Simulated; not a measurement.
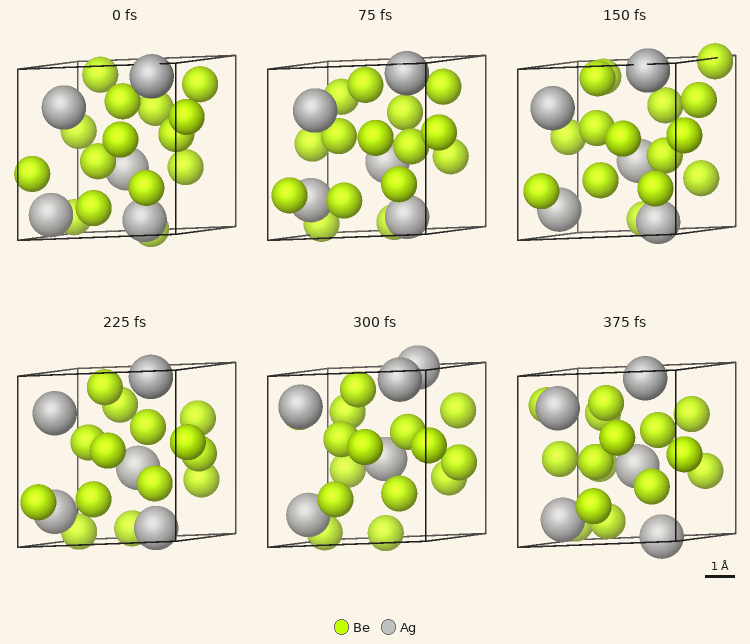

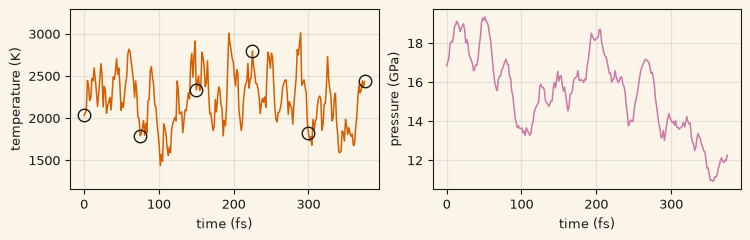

First-principles dynamics of an amorphous cell of composition Be$_{3}$Ag (20 atoms in the cell), 375 fs long. Frames and the history of the run. The picture is a spheres-only view of the simulation cell, seen from a free direction. Atoms that leave the cell re-enter on the other side.

Theory: DFT PBE, scalar-relativistic, plane waves, PAW. Run with plane-wave cutoff 420 eV; k-point mesh 1 × 1 × 1; Fermi-Dirac smearing 0.184 eV; set temperature 2140 K; time step 1.5 fs.

The input:
```yaml
crystal:
  lattice:
    - [5.99465, 0.008535, -0.164078]
    - [0.008535, 5.839466, 0.003265]
    - [-0.164078, 0.003265, 6.050403]
  atoms:
    - { symbol: Be, position: [0.4688891224, 0.6358830881, 0.7739181834] }
    - { symbol: Be, position: [0.7240004285, 0.3358218017, 0.9246101733] }
    - { symbol: Be, position: [0.399487079, 0.8565429886, 0.5579836853] }
    - { symbol: Be, position: [0.2737742915, 0.7562927773, 0.2663521445] }
    - { symbol: Be, position: [0.5046544599, 0.0664258931, 0.0025551762] }
    - { symbol: Be, position: [0.9020720703, 0.2258459886, 0.5973527771] }
    - { symbol: Be, position: [0.0670654666, 0.4025684532, 0.8483843478] }
    - { symbol: Be, position: [0.1977267776, 0.456008974, 0.5640451757] }
    - { symbol: Be, position: [0.5888831835, 0.803769481, 0.1618540629] }
    - { symbol: Be, position: [0.9491801833, 0.1804164281, 0.0928580774] }
    - { symbol: Be, position: [0.2587617578, 0.1408335869, 0.3588400789] }
    - { symbol: Be, position: [0.4189332585, 0.2192022591, 0.7143190531] }
    - { symbol: Be, position: [0.6482096041, 0.5730832048, 0.426949041] }
    - { symbol: Be, position: [0.0297347099, 0.7280702634, 0.6708251755] }
    - { symbol: Be, position: [0.9408253006, 0.8996189601, 0.3783775594] }
    - { symbol: Ag, position: [0.3900579561, 0.4772640135, 0.0706993907] }
    - { symbol: Ag, position: [0.744282668, 0.889616631, 0.7588991366] }
    - { symbol: Ag, position: [0.1739227916, 0.929300937, 0.9222197511] }
    - { symbol: Ag, position: [0.9281661118, 0.6206271016, 0.1247566868] }
    - { symbol: Ag, position: [0.6199818955, 0.1706989372, 0.3661304567] }
  symmetry: { detect: false }
basis:
  ecutwfc: 420
  xc_grid: 1
kpoints:
  mp_grid: { grid: [1, 1, 1], shift: [0.25, 0.25, 0.25] }
hamiltonian:
  xc: pbe
scf:
  occupations: { method: fermi_dirac, width: 0.1844 }
  lower_state_search: "off"
  convergence: { dr2_threshold: 1.0e-05 }
output:
  forces: true
  stress: true
md:
  timestep: 1.5
  n_steps: 250
  ensemble: nvt_langevin
  friction: 0.03
  temperature: 2140.0
  initial_velocities: maxwell_boltzmann
  seed: 60158
```

Command:
```bash
dft run input.yaml --threads 2 --pin off --max-ram 5120MiB --backend cpu --events-out ev --progress --plain --runs-dir out
```

What happens in this trajectory?

Answer. Root-mean-square distances from the starting positions over the second half, with the common drift of all atoms taken out: Be 0.97 Å, Ag 0.68 Å. That is a large part of the typical shortest distance between atoms in the first frame, about 2.0 Å and still growing: the atoms leave their places as in a liquid. Over the second half the temperature averages 2234 K (spread ±327 K). The potential energy still changes at the end, so equilibrium isn't shown. The potential energy in the second half lies on average 99.1 meV per atom below the first frame. The mean pressure there is 14.7 GPa.

Limits of the set-up: the k-point mesh may be coarse for a cell with partly filled bands; the periodic images lie only 5.8 Å apart, so the values are limited by the cell's size.

Cost: 3.6 min on 2 threads of Arm Neoverse V2, on a shared host, peak memory 0.45 GiB.
